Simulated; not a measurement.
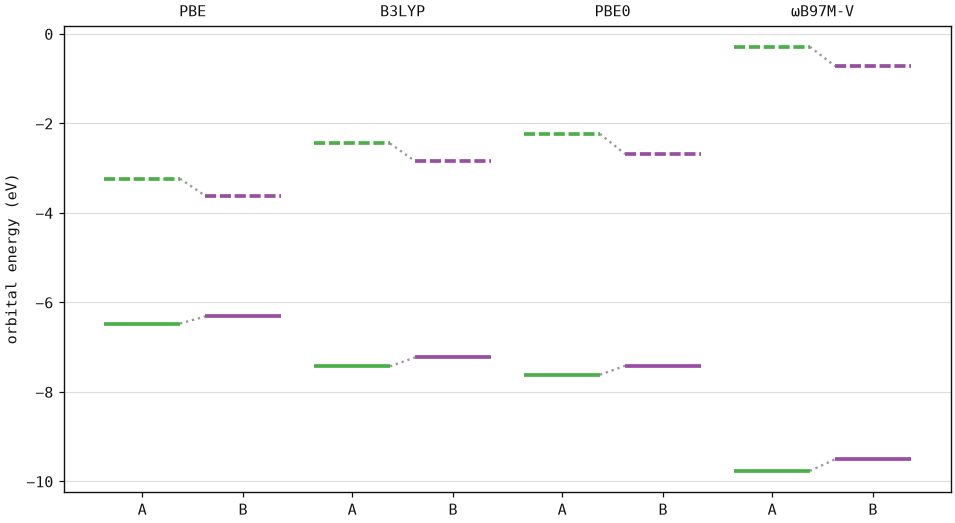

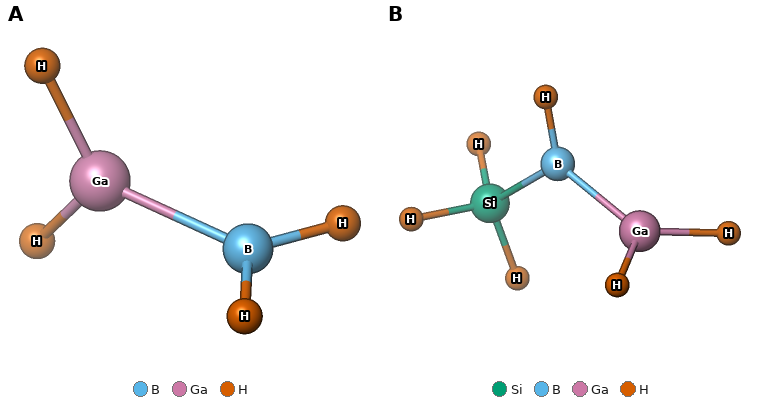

One change: A, GaBH₄ (SMILES [BH2][GaH2]), becomes B, GaBSiH₆ (SMILES [SiH3][BH][GaH2]). H on B is replaced by SiH₃. HOMO (solid) and LUMO (dashed) computed in def2-TZVPP at PBE0-D4/def2-TZVP geometries, both minima by their frequencies, gas phase.

Q: What does the change do to HOMO and LUMO?

A: PBE: the HOMO rises by 0.16 eV, the LUMO falls by 0.38 eV, and the separation goes from 3.24 to 2.70 eV. B3LYP: the HOMO rises by 0.20 eV, the LUMO falls by 0.40 eV, and the separation goes from 4.98 to 4.38 eV. PBE0: the HOMO rises by 0.20 eV, the LUMO falls by 0.45 eV, and the separation goes from 5.38 to 4.73 eV. ωB97M-V: the HOMO rises by 0.26 eV, the LUMO falls by 0.43 eV, and the separation goes from 9.48 to 8.78 eV.

Q: Do the functionals agree on the effect?

A: They agree on the direction for both levels; the HOMO shift lies between 0.16 and 0.26 eV and the LUMO shift between −0.45 and −0.38 eV, while the separations themselves differ by up to 6.2 eV between functionals.
